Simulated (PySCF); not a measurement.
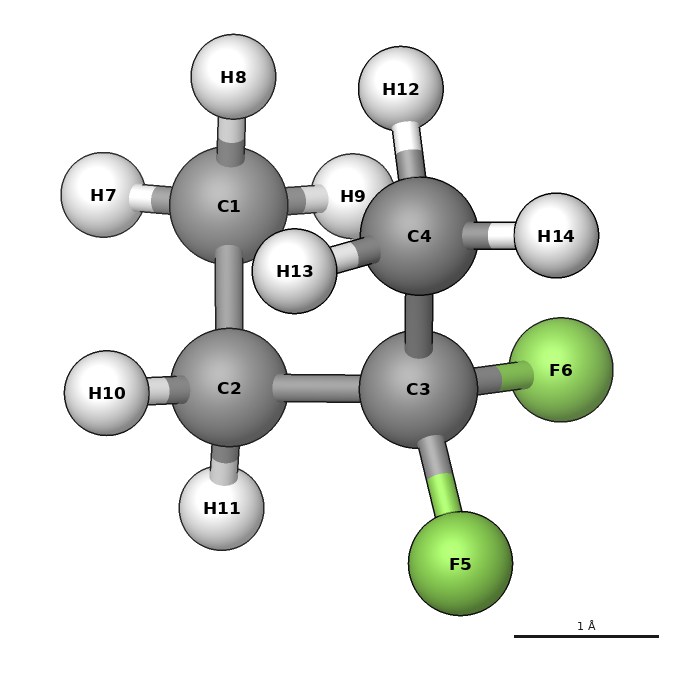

Geometry: a frame of a GFN2-xTB molecular-dynamics simulation, not a minimum.

> How are the neighbours of atom 4 arranged?

C4 has 4 neighbours (C3 at 1.52, H12 at 1.11, H13 at 1.08, H14 at 1.11 Å); the arrangement is tetrahedral.

> What is the geometry at C1?

C1 has 4 neighbours (C2 at 1.55, H7 at 1.06, H8 at 1.12, H9 at 1.07 Å); the arrangement is tetrahedral.

> What is the geometry at C2?

C2 has 4 neighbours (C1 at 1.55, C3 at 1.53, H10 at 1.05, H11 at 1.09 Å); the arrangement is tetrahedral.

> Describe the coordination of atom 3.

C3 has 4 neighbours (C2 at 1.53, C4 at 1.52, F5 at 1.36, F6 at 1.37 Å); the arrangement is tetrahedral.

> What is the dihedral angle C1–C2–C3–F6?

53° in size, that is gauche.

Timing: the PBE0/pcSseg-1 NMR shielding run behind this (14 atoms in its input) needed 33 s of wall time on one thread (processor not recorded).
